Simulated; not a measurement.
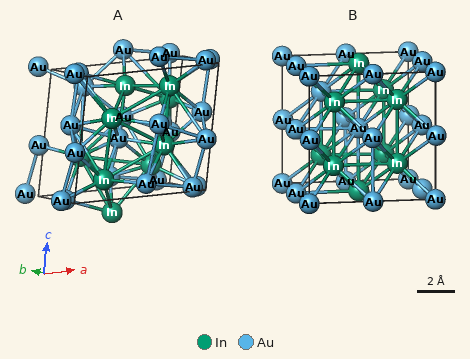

Two geometries of solid InAu (a generated structure, set up in P1) (coarse preliminary run), drawn at one scale. One is the start of a relaxation, the other its converged end. A ball-and-stick model of the cell of the calculation, seen slightly off an axis.

Method: DFT PBE, scalar-relativistic, plane waves, PAW. Set-up: plane-wave cutoff 420 eV; k-point mesh 2 × 2 × 2; occupations gaussian; smearing width 0.1 eV; mesh shifted by (0.5, 0.5, 0.5); no spin polarisation; cell and atoms relaxed; force threshold 0.04 eV/Å; at most 50 steps.

Question: Which geometry has the lower energy?

Answer: Structure A is the relaxed one. Case: elements placed on the bcc lattice with unlike neighbours. After 18 accepted moves (21 points after the start) the energy has fallen by 3.082 eV per cell of the calculation. Largest force component: 0.38 eV/Å at the start, 0.026 eV/Å at the end. The pressure goes from −3.50 to 0.13 GPa. The line search rejected the trial step at point 14 of the run. The SCF was repeated twice at an unchanged geometry on a basis and grid sized afresh for the cell, which shifted the energy by 39.0 meV per cell of the calculation at most. The atom that moves furthest relative to the cell is an In atom (1.42 Å roughly along [−1 1 −3]). Largest moves by element: In 1.42 Å, Au 1.03 Å. Cell: a 7.140 → 7.358 Å (+3.1 %), b 7.140 → 6.956 Å (−2.6 %), c 7.140 → 7.257 Å (+1.6 %), α 90.0° → 101.3°, β 90.0° → 80.2°, γ 90.0° → 99.4°. Volume −2.3 %. Some distances before and after: In–In 3.074 → 5.367 Å, Au–In 5.047 → 3.065 Å, Au–In 3.100 → 5.006 Å, In–In 5.051 → 3.391 Å. Bond angles that change, for instance: In–In–Au 108.6° → 178.5°, In–Au–In 179.4° → 124.1°, In–Au–In 109.8° → 162.3°. The space group stays P1 (No. 1).

Limits of the set-up: the k-point mesh is coarse for a cell with partly filled bands.

Timing: the PBE cell relaxation behind this (16 atoms in its input) took 92 s on 4 threads of Intel Xeon 6975P-C (Granite Rapids), with a peak memory of 1.4 GiB. Launch command: `dft run input.yaml --threads 4 --pin off --max-ram 9216MiB --backend cpu --events-out ev --progress --plain --runs-dir out`. The host was shared with other jobs. The program was a development build.
